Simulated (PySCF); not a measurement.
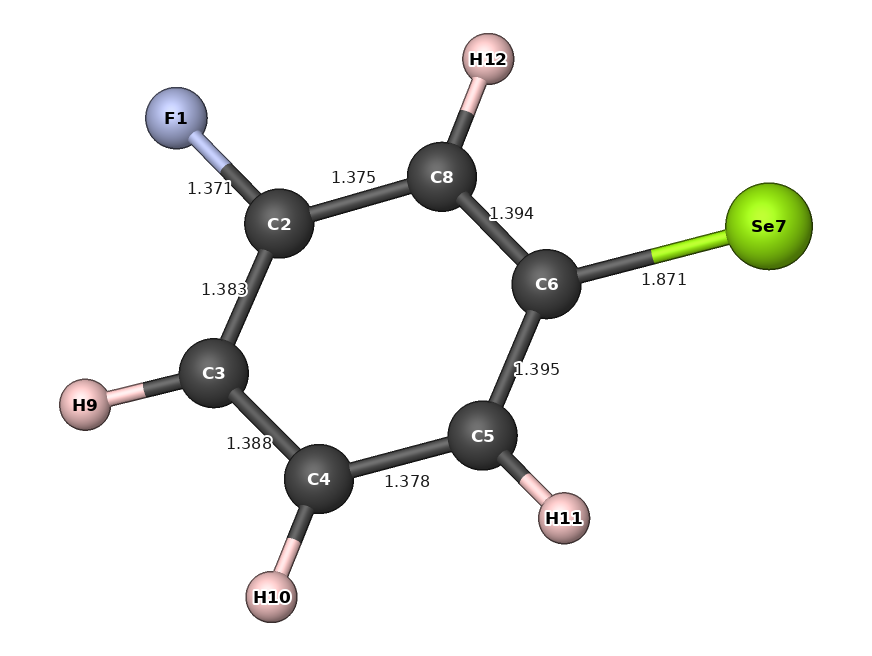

Bond lengths are marked in Å; every bond is drawn as one stick. The species has charge −1 and is a spin singlet. The computed structure is the end point of a GFN2-xTB optimisation. No frequency run is at hand to confirm it as a minimum.

### Which of the marked bonds are single, double, triple or aromatic?

F1–C2 single; C2–C3 aromatic; C2–C8 aromatic; C3–C4 aromatic; C4–C5 aromatic; C5–C6 aromatic; C6–Se7 single; C6–C8 aromatic. This is one Lewis structure.

### Give the structure as SMILES.

Fc1cccc([Se-])c1

Timing: the TDDFT CAM-B3LYP/def2-SVPD run behind this (12 atoms in its input) took 42 s of wall time on one thread of AMD EPYC 7R43, with a peak memory of 1 GiB. The host was shared, so the time is rough.
